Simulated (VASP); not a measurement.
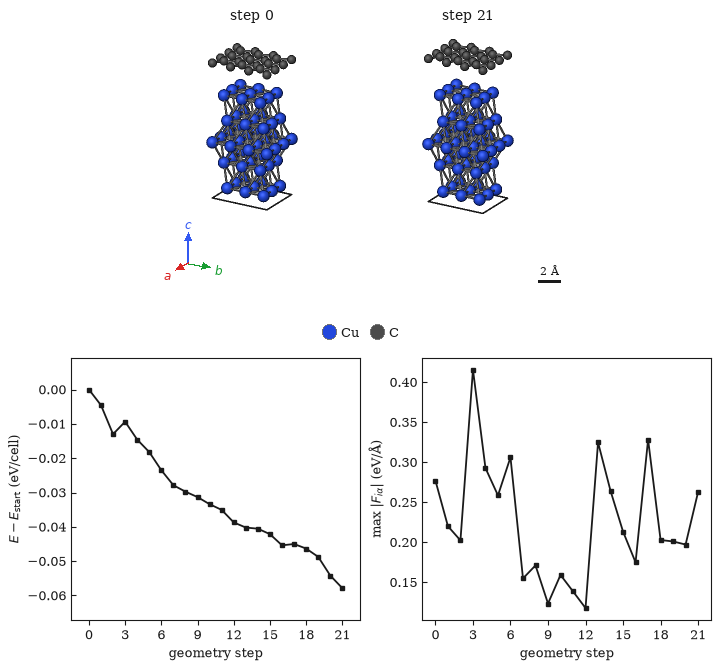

First and last geometry of a relaxation of a slab of composition Cu₅C₂, with the history of the run. Style: ball-and-stick. Shown: the 3 × 3 repeat of the cell, outlined in the plane, without the vacuum, slightly off an axis.

The run lets the atoms move in a fixed cell.

Computed with VASP 6.6.1, Kohn-Sham DFT of a periodic cell, PBE, VASP PAW PBE potentials, recommended.

Input
```
PREC     = Accurate       # precision mode
ENCUT    = 450            # plane-wave cutoff, eV
EDIFF    = 1E-7           # SCF threshold, eV
ISMEAR   = 0              # smearing method
SIGMA    = 0.1            # smearing width, eV
LREAL    = False          # projectors in reciprocal space
LASPH    = True           # aspherical terms in the spheres
NELM     = 80             # most SCF steps
ALGO     = Fast           # electronic algorithm
ISIF     = 2              # what is computed and relaxed
LWAVE    = False          # write WAVECAR
LCHARG   = False          # write CHGCAR
GGA      = PE             # functional
IBRION   = 2              # ionic algorithm
NSW      = 60             # ionic steps
EDIFFG   = -0.01          # ionic threshold
```

Launched with:
```bash
cat potpaw_PBE.64/Cu/POTCAR potpaw_PBE.64/C/POTCAR > POTCAR
mpirun -np 1 vasp_std > vasp.out
```

### What do the curves and the structures tell?

The run was cut off at its time limit before the relaxation converged, so the last structure is only a point on the way. The largest move relative to the layer's centre is that of a C atom, 0.40 Å along the normal (+c). Largest moves by element: C 0.40 Å, Cu 0.33 Å. The lattice vectors keep their values. Near-neighbour distances that change, for instance: Cu–Cu 2.525 → 2.619 Å, Cu–Cu 2.525 → 2.590 Å. The energy falls by 57.9 meV per cell of the calculation in 21 geometry steps. Largest force component: 0.28 eV/Å at the start, 0.26 eV/Å at the end.

| step | E − E(0), meV/atom | largest force component, eV/Å |
| --- | --- | --- |
| 0 | 0.00 | 0.2770 |
| 1 | -0.65 | 0.2200 |
| 2 | -1.86 | 0.2023 |
| 3 | -1.34 | 0.4156 |
| 4 | -2.08 | 0.2926 |
| 5 | -2.60 | 0.2585 |
| 6 | -3.36 | 0.3061 |
| 7 | -3.98 | 0.1548 |
| 8 | -4.25 | 0.1710 |
| 9 | -4.48 | 0.1234 |
| 10 | -4.77 | 0.1591 |
| 11 | -5.01 | 0.1385 |
| 12 | -5.53 | 0.1178 |
| 13 | -5.74 | 0.3247 |
| 14 | -5.79 | 0.2641 |
| 15 | -6.02 | 0.2132 |
| 16 | -6.48 | 0.1749 |
| 17 | -6.43 | 0.3283 |
| 18 | -6.62 | 0.2028 |
| 19 | -6.97 | 0.2010 |
| 20 | -7.74 | 0.1971 |
| 21 | -8.27 | 0.2629 |

Timing: the PBE relaxation behind this (7 atoms in its input) was stopped at its time limit after 56 min of wall time on one MPI rank of Intel Xeon Platinum 8488C (Sapphire Rapids). The host was shared with other jobs, which can slow a run.
